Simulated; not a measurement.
# One crystal, many levels of theory: MoSO (2H monolayer (Janus))

Wanted: a ladder of band gaps for MoSO (2H monolayer (Janus)), cheapest first.

Main program and level: unnamed code; density functionals, hybrids and G0W0, plane waves, PAW.

## Step 1: Starting point

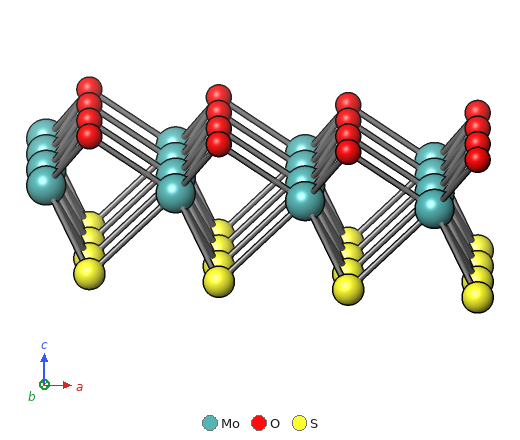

The starting structure, seen nearly edge on (molybdenum teal, oxygen red, sulfur yellow). 4×4×1 cells are drawn.

The cell holds 3 atoms: 1 Mo, 1 O and 1 S. Its edges and angles: a = 3.000 Å, b = 3.000 Å, c = 28.800 Å, α = 90.0°, β = 90.0°, γ = 120.0°. Vacuum lies along c.

The structure was relaxed with PBE. The runs that relaxed it are not among those shown. The Coulomb interaction is cut off across the vacuum.

## Step 2: PBE on the 9×9×1 mesh

Levels along a band path, at the cheap level, show where the edges lie and whether the meshes to come will hold them.

This step: DFT, PBE, plane waves, PAW; PAW set soft_1.

input.yaml reads:

```yaml
crystal:
  lattice:
    - [3.0000149636, 0.0, 0.0]
    - [-1.5000074818, 2.5980891702, 0.0]
    - [0.0, 0.0, 28.8]
  atoms:
    - { symbol: Mo, position: [0.3333333333, 0.6666666667, 0.5083329186] }
    - { symbol: O, position: [0.6666666667, 0.3333333333, 0.5482210235] }
    - { symbol: S, position: [0.6666666667, 0.3333333333, 0.4517789765] }
  periodic: [true, true, false]
kpoints:
  mp_grid: { grid: [9, 9, 1] }
  band_path:
    path:
      - [0, 0, 0]
      - [0.5, 0, 0]
      - [0.3333333333333, 0.3333333333333, 0]
      - [0, 0, 0]
    npoints: 10
hamiltonian:
  xc: pbe
  pseudopotentials: { kind: paw, paw: { folder: soft_1 } }
scf:
  occupations: { method: fermi_dirac, width: 0.02 }
  n_extra_bands: 5
output:
  eigenvalues: true
  forces: true
  stress: true
  write_density: true
  write_potential: true
  elf: true
  volumetric_format: npy
```

Run with:

```
$ dft run input.yaml --threads 4 --pin off --max-ram 17510MiB --backend cpu --events-out ev --progress --plain --runs-dir out
```

Numbers of over 12 decimals in the logs are rounded to 6 here.

Output:

```text
scf.n_extra_bands = 5 over 13 filled bands (N_el = 26.0): the run solves 18 bands
Engine: dft, aarch64-unknown-linux-gnu
Pseudopotentials: kind: paw
Pseudopotential: Mo, paw, valence charge 14, recommended cutoff 420 eV (normal), soft_1/Mo.paw
Pseudopotential: O, paw, valence charge 6, recommended cutoff 420 eV (normal), soft_1/O.paw
Pseudopotential: S, paw, valence charge 6, recommended cutoff 420 eV (normal), soft_1/S.paw
Functional definition: PBE
  parameter kappa = 0.804
  parameter beta = 0.066725
  exchange = pbe_x(kappa = kappa, mu = beta*pi^2/3)
  correlation = pbe_c(beta = beta)
Crystal: 3 atoms, lattice volume = 224.476 Å³
Basis set: ecut = 420 eV, 4249 PW (Γ), exchange–correlation on 48×48×400 points (8 copies of the dense FFT grid, shifted against one another)
Bands: 18, of which v1, the nominal top of the filled ones, is band 13 counted from 1 (12 counted from 0)
Symmetry: 6 space group operations
Space group: P3m1 (ITA 156), of the structure as read, at distance tolerance 6.1e-5 Å
k-points: 12 of 81 (time reversal used)
Non-local potential: Mo, projectors of the file, l = 0: 3, l = 1: 2, l = 2: 2, l = 3: 1
Non-local potential: O, projectors of the file, l = 0: 2, l = 1: 2, l = 2: 1
Non-local potential: S, projectors of the file, l = 0: 2, l = 1: 2, l = 2: 1
PAW form: soft (Blöchl's): semilocal exchange-correlation on the pseudo side does not see the compensation charge
PAW one-centre angular grid: Mo, 590 points (default); XC on 64 Gauss nodes
PAW one-centre angular grid: O, 110 points (default); XC on 64 Gauss nodes
PAW one-centre angular grid: S, 110 points (default); XC on 64 Gauss nodes
Initial density: superposition of atomic densities (neutral atoms: chi_scale 0, normalization atom)
Initial wavefunctions: pseudopotential atomic-orbital guess
Functional: x = pbe(κ = 0.804, μ = 0.219515), c = pbe(β = 0.066725)
SCF iter   1: F=—  HF=-6430.268215 eV  |F-HF|=—  |Δ(HF+E_count)|=         —  Δρ=7.08e-2  dr2=1.43e1  ethr=3.10e-3  ⟨swp⟩=16.8  Hψ=2364  notcnv=0
preconditioner: auto → none  [insulator: Δε(μ)=1.979 eV  Ē_g=11.692 eV  σ=0.020 eV  W_gap=1.00  n_scr=16 (ndim 8)  ℏωp=10.5 eV  f_vac=0.774  D(μ)=0.00/eV (n_scr^D=0)  ε∞_Penn≈1.8]
SCF iter   2: F=—  HF=-6433.889357 eV  |F-HF|=—  |Δ(HF+E_count)|=    3.62e0  Δρ=1.44e-1  dr2=7.80e1  ethr=3.10e-3  ⟨swp⟩=6.9  Hψ=1001  notcnv=0  defer=12  recentre
preconditioner: auto → LDOS  [insulator: Δε(μ)=0.166 eV  Ē_g=9.359 eV  σ=0.020 eV  W_gap=0.83  n_scr=16 (ndim 8)  ℏωp=10.5 eV  f_vac=0.781  D(μ)=1.05/eV (n_scr^D=8)  ε∞_Penn≈2.3  β→1.0]
SCF iter   3: F=—  HF=-6427.925052 eV  |F-HF|=—  |Δ(HF+E_count)|=    5.96e0  Δρ=3.63e-2  dr2=4.75e0  ethr=3.10e-3  ⟨swp⟩=5.2  Hψ=854  notcnv=0  defer=6
SCF iter   4: F=—  HF=-6427.083036 eV  |F-HF|=—  |Δ(HF+E_count)|=   8.42e-1  Δρ=1.15e-2  dr2=6.16e-1  ethr=3.10e-3  ⟨swp⟩=4.0  Hψ=613  notcnv=0  defer=12
SCF iter   5: F=—  HF=-6427.116298 eV  |F-HF|=—  |Δ(HF+E_count)|=   3.33e-2  Δρ=9.16e-3  dr2=1.35e0  ethr=2.37e-3  ⟨swp⟩=4.0  Hψ=474  notcnv=0  defer=12
SCF iter   6: F=—  HF=-6426.991697 eV  |F-HF|=—  |Δ(HF+E_count)|=   1.25e-1  Δρ=2.33e-3  dr2=2.92e-2  ethr=2.37e-3  ⟨swp⟩=3.2  Hψ=331  notcnv=0  defer=12
SCF iter   7: F=—  HF=-6426.993618 eV  |F-HF|=—  |Δ(HF+E_count)|=   1.92e-3  Δρ=1.23e-3  dr2=5.10e-3  ethr=1.12e-4  ⟨swp⟩=4.1  Hψ=606  notcnv=0  defer=11
SCF iter   8: F=—  HF=-6426.992766 eV  |F-HF|=—  |Δ(HF+E_count)|=   8.52e-4  Δρ=2.83e-4  dr2=1.40e-4  ethr=1.96e-5  ⟨swp⟩=3.7  Hψ=490  notcnv=0  defer=11
SCF iter   9: F=—  HF=-6426.992753 eV  |F-HF|=—  |Δ(HF+E_count)|=   1.27e-5  Δρ=8.80e-5  dr2=1.58e-5  ethr=5.40e-7  ⟨swp⟩=3.9  Hψ=465  notcnv=0  defer=11
SCF iter  10: F=—  HF=-6426.992737 eV  |F-HF|=—  |Δ(HF+E_count)|=   1.65e-5  Δρ=2.27e-5  dr2=4.75e-7  ethr=6.08e-8  ⟨swp⟩=3.6  Hψ=456  notcnv=0  defer=11
SCF iter  11: F=-6426.992737 eV  HF=-6426.992737 eV  |F-HF|=1.92e-8  |Δ(HF+E_count)|=   1.81e-7  Δρ=5.91e-6  dr2=5.31e-8  ethr=3.85e-10  ⟨swp⟩=30.8  Hψ=2941  notcnv=0
SCF 1 converged in 11 iterations: F = -6426.992737 eV  dr2 = 5.31e-8
[...]
NSCF: frozen V_eff on 31 k-points
WARN: The output density's exchange-correlation potential varies sharply where the density is thin. Do not read a vacuum level from v_tot or v_xc, or from such a field of the output density. On a cell that repeats whose density bears no net charge and no dipole along the vacuum's axis use v_es (v_loc + v_h of the components); under efield.dipole_correction with no amplitude use v_es + v_field, which holds any externa [...]
SCF converged after 11 iterations
Free energy (F): -6426.992737 eV
Harris-Foulkes:  -6426.992737 eV  (|F-HF|=1.92e-8)
Internal energy: -6426.992737 eV  (E = F + TS)
E sigma→0 (E₀):  -6426.992737 eV
Fermi energy:    -5.260533 eV
--- Per-component energies (eV) ---
  E_band       = -610.369474
  E_kinetic    = 695.030479
  E_local      = -48305.094490  (includes V_loc(G=0)·N_el)
  E_nonlocal   = 233.637531
  E_hartree    = 23685.113296
  E_xc         = -336.587028
  E_vxc        = -393.600566  (∫ρ·V_xc dr)
  E_paw        = -3981.606249  (= ΣΔE_a)
  E_vpaw       = -210.581177  (= ΣTr[D̂ρ^β])
  E_aug_tail   = 0.000820  (compensation charges beyond the density's cutoff)
  E_ewald      = 21582.512904
  E_smearing   = -0.000000  (= −TS)
  E_closure    = 0.000000  (closes the sum)
  Σ components = -6426.992737   (vs F -6426.992737, Δ=0.00e0)
--- Forces (eV/Å), atoms counted from 1 ---
  atom   1  Mo    -0.00000000    -0.00000000    -0.00013884
  atom   2  O      0.00000000    -0.00000000     0.00009535
  atom   3  S     -0.00000000    -0.00000000    -0.00000475
  max |Σ_I F_I| component: 4.82e-5 eV/Å
--- 2D stress c σ (N/m, compression-positive) ---
       -0.002765       0.000000       0.000000
       -0.000000      -0.002765      -0.000000
        0.000000       0.000000       0.000000
  P = ½ c Tr σ = -0.0028 N/m
--- Band table (eV; the first three rows and the last of 12) ---
  k-point 0: bands = [... 9 lower, -9.0329, -8.0058, -8.0058, -5.7974, -3.7565, -3.7565, -3.1667, -3.1667, ... 1 higher]
  k-point 1: bands = [... 9 lower, -9.1391, -8.2193, -8.1751, -6.0317, -3.8541, -3.7084, -3.4874, -3.0407, ... 1 higher]
  k-point 2: bands = [... 9 lower, -9.8557, -8.4209, -8.3562, -6.7236, -4.1232, -3.8311, -3.3201, -2.5294, ... 1 higher]
  k-point 11: bands = [... 9 lower, -10.5553, -9.6032, -8.8161, -6.8374, -4.7098, -3.0239, -2.5180, -1.8240, ... 1 higher]
```

Wall time 4 s (4 threads of Arm Neoverse V2, shared host); peak memory 0.49 GiB.

In the SCF lines HF is the Harris–Foulkes energy and dr2 the Hartree energy of the density residual, in eV; the loop may stop once dr2 is under the threshold and the program's other checks hold. Hψ counts applications of the Hamiltonian.

Numbers from this step:

| Quantity | Value |
| --- | --- |
| filled bands | 13 |
| gap | 1.088 eV |
| valence top at | Γ |
| conduction bottom at | K |
| least direct gap | 2.041 eV |
| cell height | 28.80 Å |
| thickness between outer atoms | 2.778 Å |
| ionisation potential (top face) | 6.680 eV |
| electron affinity (top face) | 5.592 eV |

The gap is indirect, with the least direct gap 0.95 eV higher.

## Step 3: PBE+SOC on the 9×9×1 mesh

Spin-orbit coupling can split or shift the edges; a non-collinear run measures by how much.

This step: DFT, PBE with spin-orbit coupling, plane waves, PAW; PAW set soft_1.

input.yaml, the sections that differ from step 2:

```yaml
hamiltonian:
  xc: pbe
  pseudopotentials: { kind: paw_fr, paw: { folder: soft_1 } }
scf:
  occupations: { method: fermi_dirac, width: 0.02 }
  n_extra_bands: 10
magnetization:
  noncollinear: true
  spin_orbit: true
output:
  eigenvalues: true
  forces: true
  stress: true
# crystal, kpoints: as in step 2
```

Output:

```text
[...]
non-collinear run that drives no moment, with spin-orbit: no starting moment large enough to seed its density (crystal.atoms[].spin), no starting occupations that ask for one, no magnetisation constraint and no magnetic field, so the semilocal B_xc is pinned to zero
Crystal: 3 atoms, lattice volume = 224.476 Å³
Basis set: ecut = 420 eV, 4249 PW (Γ), exchange–correlation on 48×48×400 points (8 copies of the dense FFT grid, shifted against one another)
Bands: 36, of which v1, the nominal top of the filled ones, is band 26 counted from 1 (25 counted from 0)
Symmetry: 6 space group operations + 6 with time reversal
[...]
k-points: 12 of 81 (time reversal used)
Projection manifold: j_resolved (fully-relativistic pseudo-atomic orbitals)
[...]
Fermi energy:    -5.260687 eV
[...]
--- Forces (eV/Å), atoms counted from 1 ---
  atom   1  Mo     0.00000000    -0.00000000     0.00108834
  atom   2  O      0.00000000    -0.00000000     0.00046873
  atom   3  S      0.00000000    -0.00000000    -0.00155967
  max |Σ_I F_I| component: 2.60e-6 eV/Å
--- 2D stress c σ (N/m, compression-positive) ---
       -0.001401       0.000000       0.000000
        0.000000      -0.001401       0.000000
        0.000000       0.000000       0.000000
  P = ½ c Tr σ = -0.0014 N/m
--- Band table (eV; the first three rows and the last of 12) ---
  k-point 0: bands = [... 22 lower, -7.9914, -7.9914, -5.7963, -5.7963, -3.7616, -3.7616, -3.7532, -3.7532, ... 6 higher]
  k-point 1: bands = [... 22 lower, -8.1811, -8.1550, -6.0318, -6.0294, -3.8983, -3.8285, -3.7277, -3.6736, ... 6 higher]
  k-point 2: bands = [... 22 lower, -8.3543, -8.3280, -6.7303, -6.7148, -4.1641, -4.0877, -3.8386, -3.8223, ... 6 higher]
  k-point 11: bands = [... 22 lower, -8.8270, -8.8067, -6.9060, -6.7662, -4.7138, -4.7084, -3.0516, -3.0001, ... 6 higher]
[key lines of the parts left out:]
SCF converged after 11 iterations
Magnetization: |M| = 0.0000 μB,  M = (+0.0000, +0.0000, +0.0000) μB
Free energy (F): -6428.167008 eV
```

Run time: 17 s. Hardware: 4 threads; peak memory 1 GiB.

This step gave:

```
filled bands                    : 26
gap                             : 1.083 eV
valence top at                  : Γ
conduction bottom at            : K
least direct gap                : 2.028 eV
cell height                     : 28.80 Å
thickness between outer atoms   : 2.778 Å
ionisation potential (top face) : 6.678 eV
electron affinity (top face)    : 5.596 eV
```

The gap stands −0.01 eV against PBE.

## Step 4: r2SCAN on the 9×9×1 mesh

r2SCAN sits between gradient functionals and hybrids in what it does to gaps, at little more than semilocal cost.

This step: DFT, r2SCAN, plane waves, PAW; PAW set soft_1.

input.yaml, the sections that differ from step 3:

```yaml
kpoints:
  mp_grid: { grid: [9, 9, 1] }
  band_path:
    path: [[0.0, 0.0, 0.0], [0.5, 0.0, 0.0], [0.3333333333, 0.3333333333, 0.0]]
    npoints: 1
hamiltonian:
  xc: r2scan
  pseudopotentials: { kind: paw, paw: { folder: soft_1 } }
scf:
  occupations: { method: fixed }
  n_extra_bands: 5
# crystal, output: as in step 3
# magnetization: removed
```

Output:

```text
[...]
Crystal: 3 atoms, lattice volume = 224.476 Å³
Basis set: ecut = 500 eV, 5817 PW (Γ), exchange–correlation on 96×96×864 points (64 copies of the dense FFT grid, shifted against one another)
Bands: 18, of which v1, the nominal top of the filled ones, is band 13 counted from 1 (12 counted from 0)
Symmetry: 6 space group operations
[...]
k-point 0: bands = [... 9 lower, -9.4159, -8.3448, -8.3448, -6.0305, -3.7849, -3.7849, -3.2208, -3.2208, ... 1 higher]
  k-point 1: bands = [... 9 lower, -9.5293, -8.5655, -8.5180, -6.2723, -3.8927, -3.7670, -3.5045, -3.0633, ... 1 higher]
  k-point 2: bands = [... 9 lower, -10.2617, -8.7840, -8.7093, -6.9783, -4.1770, -3.9176, -3.3123, -2.5181, ... 1 higher]
  k-point 11: bands = [... 9 lower, -10.9789, -9.9856, -9.2184, -7.0997, -4.8504, -3.0345, -2.5406, -1.7685, ... 1 higher]
[key lines of the parts left out:]
SCF converged after 11 iterations
Free energy (F): -6443.561777 eV
Fermi energy:    -6.030457 eV
P = ½ c Tr σ = -1.2638 N/m
```

Wall time 5.8 s (4 threads); peak memory 0.89 GiB; 21 s of CPU time.

Numbers from this step:

```yaml
gap: 1.180 eV
valence_top_at: Γ
conduction_bottom_at: K
least_direct_gap: 2.246 eV
ionisation_potential_top_face: 6.964 eV
electron_affinity_top_face: 5.784 eV
```

The gap stands +0.09 eV against PBE.

## Step 5: HSE06 on the 6×6×1 mesh

The screened hybrid is the usual rung above semilocal functionals: a quarter of exact exchange, cut off beyond a few ångström.

This step: DFT, HSE06, plane waves, PAW; PAW set soft_1.

Edit input.yaml of step 4 so:

```diff
@@ -11,3 +11,3 @@
 kpoints:
-  mp_grid: { grid: [9, 9, 1] }
+  mp_grid: { grid: [6, 6, 1] }
   band_path:
@@ -16,3 +16,3 @@
 hamiltonian:
-  xc: r2scan
+  xc: hse06
   pseudopotentials: { kind: paw, paw: { folder: soft_1 } }
@@ -21,5 +21,4 @@
   n_extra_bands: 5
+  convergence: { dr2_threshold: 1.0e-10 }
 output:
   eigenvalues: true
-  forces: true
-  stress: true
```

Output:

```text
[...]
davidson cushion auto → on  (no smearing: the cushion is to keep the highest requested band from converging to the state above it; pin scf.eigensolver.cushion to override)
Crystal: 3 atoms, lattice volume = 224.476 Å³
Basis set: ecut = 420 eV, 4249 PW (Γ)
Bands: 18, of which v1, the nominal top of the filled ones, is band 13 counted from 1 (12 counted from 0)
Symmetry: 6 space group operations
[...]
k-points: 7 of 36 (time reversal used)
[...]
k-point 0: bands = [... 9 lower, -10.0595, -8.8000, -8.8000, -6.3819, -3.5037, -3.5037, -2.9191, -2.9191, ... 1 higher]
  k-point 1: bands = [... 9 lower, -10.4577, -9.2507, -9.1256, -7.0097, -3.8429, -3.5900, -3.1922, -2.4420, ... 1 higher]
  k-point 2: bands = [... 9 lower, -11.6929, -9.5528, -9.0595, -7.9454, -3.9094, -3.7204, -2.5046, -1.5743, ... 1 higher]
  k-point 6: bands = [... 9 lower, -11.8374, -10.7200, -9.8839, -7.4432, -4.7471, -2.7135, -2.1563, -1.3250, ... 1 higher]
  the weakly bound empty levels are not read free of the cell's end (exact_exchange)
[key lines of the parts left out:]
Free energy (F): -6429.029041 eV
Fermi energy:    -6.381891 eV
```

Run time: 32 s. Hardware: 4 threads; peak memory 2.5 GiB; 1.8 min of CPU time.

Numbers from this step:

| Item | Value |
| --- | --- |
| gap | 1.635 eV |
| valence top at | Γ |
| conduction bottom at | K |
| least direct gap | 2.696 eV |
| ionisation potential (top face) | 7.419 eV |
| electron affinity (top face) | 5.784 eV |

The gap stands +0.55 eV against PBE.

## Step 6: PBE0 on the 6×6×1 mesh

PBE0 differs from HSE06 by long-range exchange, so the pair shows what that tail is worth.

This step: DFT, PBE0, plane waves, PAW; PAW set soft_1.

Edit input.yaml of step 5 so:

```diff
@@ -16,3 +16,3 @@
 hamiltonian:
-  xc: hse06
+  xc: pbe0
   pseudopotentials: { kind: paw, paw: { folder: soft_1 } }
@@ -21,3 +21,2 @@
   n_extra_bands: 5
-  convergence: { dr2_threshold: 1.0e-10 }
 output:
```

Output:

```text
[...]
Crystal: 3 atoms, lattice volume = 224.476 Å³
Basis set: ecut = 420 eV, 4249 PW (Γ)
Bands: 18, of which v1, the nominal top of the filled ones, is band 13 counted from 1 (12 counted from 0)
Symmetry: 6 space group operations
[...]
k-points: 7 of 36 (time reversal used)
[...]
k-point 0: bands = [... 9 lower, -10.4697, -9.1813, -9.1813, -6.7392, -3.1477, -3.1477, -2.5562, -2.5562, ... 1 higher]
  k-point 1: bands = [... 9 lower, -10.8650, -9.6425, -9.5136, -7.3819, -3.4898, -3.2353, -2.8301, -2.0697, ... 1 higher]
  k-point 2: bands = [... 9 lower, -12.0986, -9.9528, -9.4496, -8.3368, -3.5463, -3.3685, -2.1336, -1.1945, ... 1 higher]
  k-point 6: bands = [... 9 lower, -12.2510, -11.1228, -10.2848, -7.8076, -4.4225, -2.3478, -1.7760, -0.9430, ... 1 higher]
  the weakly bound empty levels are not read free of the cell's end (exact_exchange)
[key lines of the parts left out:]
Free energy (F): -6428.900750 eV
Fermi energy:    -6.739216 eV
```

The job ended after 28 s (4 threads; peak memory 2.5 GiB).

This step gave:

* gap: 2.317 eV
* valence top at: Γ
* conduction bottom at: K
* least direct gap: 3.385 eV
* ionisation potential (top face): 7.784 eV
* electron affinity (top face): 5.467 eV

The gap stands +1.23 eV against PBE.

(Continued in part 2 of 2.)

[Paths, hosts, dates, memory and timing lines, banners, echoed tables and standing remarks are left out of the program output.]

[Logs are printed without paths, hosts, clocks, repeated set-up lines and the standing remarks that a program may print on its own settings, such as how far it seeks lower states.]

[Runs of the session that timed out or met a known fault of the program may be left out.]

[Cells called generated may have been cut or substituted from an entry of the Crystallography Open Database or the Materials Project.]

[Hosts, paths, dates, database ids (printed as entryN), source tags and the programs' standing remarks are cut or masked in the printed files.]
